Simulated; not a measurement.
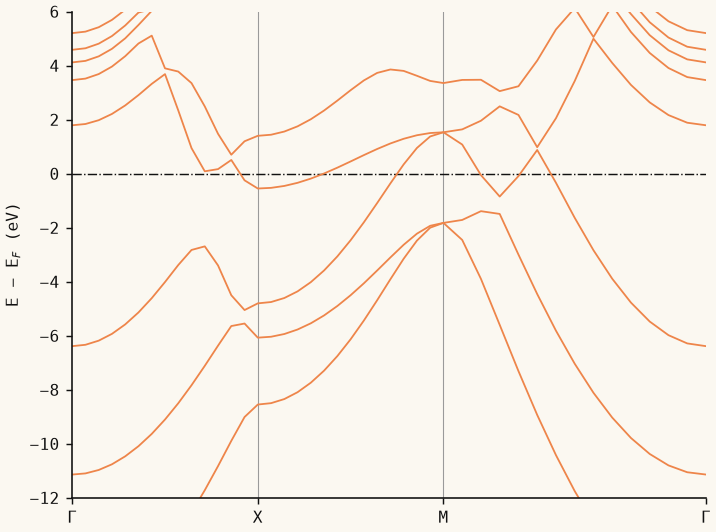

Band structure. Energies are counted from the Fermi level.

Calculation on B (sheet), 2 atoms in the cell.

DFT PBE, scalar-relativistic, plane waves, PAW, no spin polarisation, 30×30×1 k mesh, 420 eV cutoff.

> Is there a gap at the Fermi level?

A metal: 2 bands cross the Fermi level along this path.

> Which levels at X lie nearest to the Fermi level?

At X the nearest levels lie 0.55 eV below and 1.40 eV above the Fermi level.

> On which lines of the path do bands cross the Fermi level?

Bands cross the Fermi level on every line of the path.

The structure is an invented one, so it need not be a known or stable phase.

Timing: the PBE single point behind this (2 atoms in its input) needed 22 s (wall time) on one thread of AMD EPYC 7R13 (Zen 3), with a peak memory of 0.47 GiB. The host was shared, so the time is rough. The program was a development build.
